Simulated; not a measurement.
# The band structure of MoSe₂

A single layer of MoSe₂ with a hexagonal cell, 3.3 Å from its lowest to its highest nuclei, a = 3.244 Å in the plane. These bands were computed with LDA and spin–orbit coupling (a plane-wave cutoff of 420 eV and 9 × 9 × 1 k-points). Dots are the computed points. Zero is the top of the valence band.

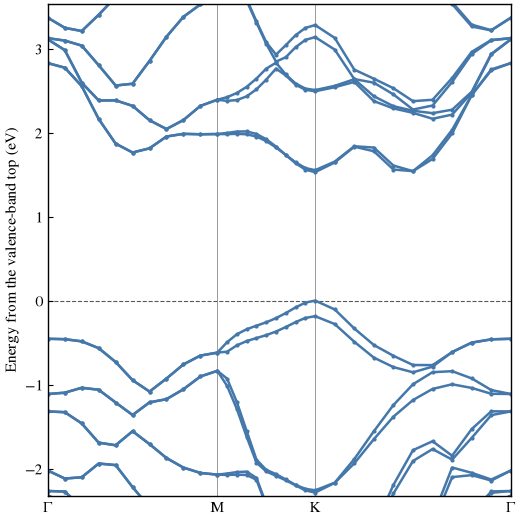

**Where on the path is the highest filled state?** At K.

**Where does the lowest empty state lie?** At K. Another minimum, between Γ and K (about 50 % of the way from Γ), lies only 12 meV higher.

**Is the gap on this path direct, and how large is it?** Direct, 1.53 eV.

LDA as a rule gives too small a gap, so the measured one is probably larger.

Measured cost: 9.6 s on 1 × NVIDIA H100 80GB HBM3 (shared by up to 6 runs) with 3 threads of AMD EPYC 7R13 (Zen 3), shared host (SCF and bands, LDA, spin-orbit, MoSe2, 3 atoms, k-mesh 9×9×1, cutoff 420 eV).
